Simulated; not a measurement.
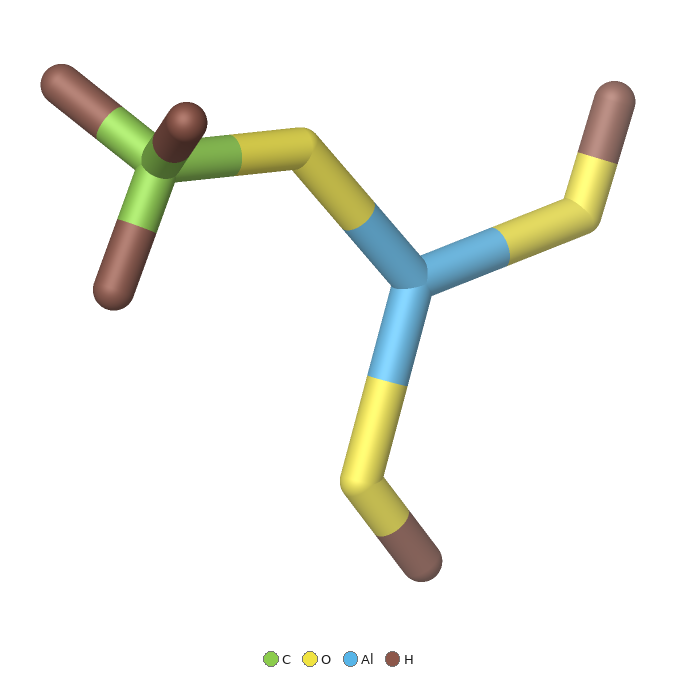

Starting geometry of the run.

Input:

```yaml
crystal:
  periodic: [false, false, false]
  atoms:
    - {symbol: C, position_ang: [-0.667024, 1.034627, 1.346314]}
    - {symbol: O, position_ang: [-0.411970, -0.190950, 0.721105]}
    - {symbol: Al, position_ang: [0.352916, -0.643785, -0.701816]}
    - {symbol: O, position_ang: [0.467466, -2.273109, -1.132689]}
    - {symbol: O, position_ang: [1.010479, 0.545298, -1.704944]}
    - {symbol: H, position_ang: [-0.278326, 1.885912, 0.775795]}
    - {symbol: H, position_ang: [-0.206922, 1.051622, 2.339910]}
    - {symbol: H, position_ang: [-1.745860, 1.173435, 1.473098]}
    - {symbol: H, position_ang: [0.107069, -2.971642, -0.589416]}
    - {symbol: H, position_ang: [1.455175, 0.337492, -2.524558]}
basis:
  gaussian: {orbitals: def2-SVP}
hamiltonian: {xc: {name: r2SCAN}, dispersion: rvv10}
md: {timestep: 0.5 fs, n_steps: 30, ensemble: nvt_langevin, temperature: 1000, initial_velocities: maxwell_boltzmann, friction: 0.01, seed: 767}
```

Command:

```sh
dft run in.yaml --threads 4 --pin off --events-out ev --progress --plain --max-ram 10444MiB
```

Output (its end):

```
mean field -13845.57019453 eV, -508.8153197844 hartree, gradient 8.7e-6 eV, S^2 0.000000; 1 other end points of the search recorded, 0 dependent functions left out
the calculation of the forces begins
reference -13845.57020667 eV, -508.8153202304 hartree; 24, 24 occupied and 75, 75 virtual orbitals, 1070 factors
md step    30: t =    15.00 fs  T =   507.6 K  F+E_penalty+E_count = -13845.57019453 eV  E_kin = 0.656134 eV  (29 SCF iters)
Total energy: -13845.57020667 eV, -508.8153202304 hartree
Atom 0 at    -0.583472     1.032026     1.293290 Å, force     0.336860    -1.035523     0.837380 eV/Å
Atom 1 at    -0.473191    -0.302910     0.831098 Å, force     0.759737     0.695166    -1.688851 eV/Å
Atom 2 at     0.340194    -0.622324    -0.666715 Å, force     0.646467    -0.004481    -1.335034 eV/Å
Atom 3 at     0.406682    -2.283189    -1.044583 Å, force     1.025425     5.148655    -2.035018 eV/Å
Atom 4 at     1.136687     0.556387    -1.790310 Å, force    -1.497254    -0.945299    -0.061998 eV/Å
Atom 5 at     0.013043     1.815743     0.814169 Å, force     1.044475    -0.180930    -0.053702 eV/Å
Atom 6 at    -0.405141     0.909330     2.369939 Å, force     0.071326     0.978277     0.214097 eV/Å
Atom 7 at    -1.553701     1.430210     1.116480 Å, force    -1.768515     0.178581     0.111905 eV/Å
Atom 8 at     0.255507    -3.093205    -0.713843 Å, force    -0.906192    -4.252523     1.938616 eV/Å
Atom 9 at     0.940841     0.719280    -2.763334 Å, force     0.287670    -0.581923     2.072604 eV/Å
Dipole moment:    -0.158215     0.097169    -0.099156 e Å
```

Self-consistency was reached.

The run behind this (10 atoms in its input) needed 95 s of wall time on 4 threads of Arm Neoverse V1. The host was shared, and the program was a development build.
